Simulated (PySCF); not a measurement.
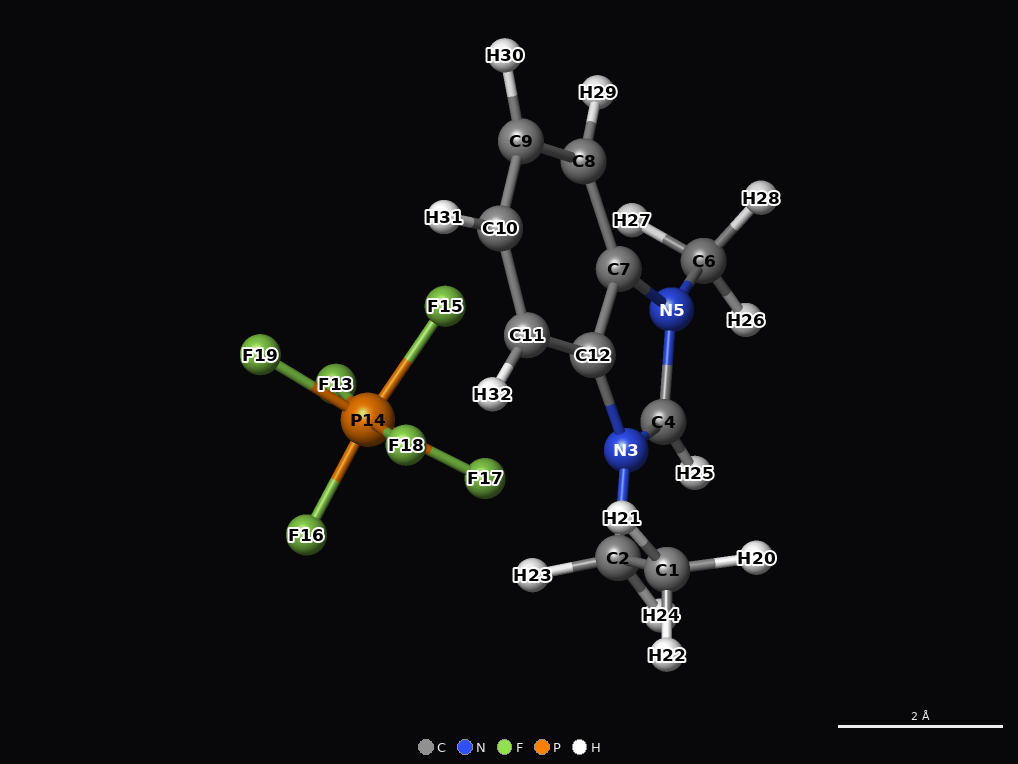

The atoms are numbered. Geometry: a frame of a GFN2-xTB molecular-dynamics simulation, not a minimum.

List the bonds and their lengths. Leave out bonds to hydrogen.

```
   bond  length (Å)
  C1–C2       1.571
  C2–N3       1.418
  N3–C4       1.321
 N3–C12       1.388
  C4–N5       1.383
  N5–C6       1.419
  N5–C7       1.399
  C7–C8       1.406
 C7–C12       1.390
  C8–C9       1.378
 C9–C10       1.374
C10–C11       1.363
C11–C12       1.403
F13–P14       1.611
P14–F15       1.681
P14–F16       1.595
P14–F17       1.679
P14–F18       1.587
P14–F19       1.639
```

The calculation behind this (32 atoms in its input) needed 1.8 min (wall time) on one thread of Arm Neoverse N1, with a peak memory of 0.67 GiB. The host was shared with other jobs.
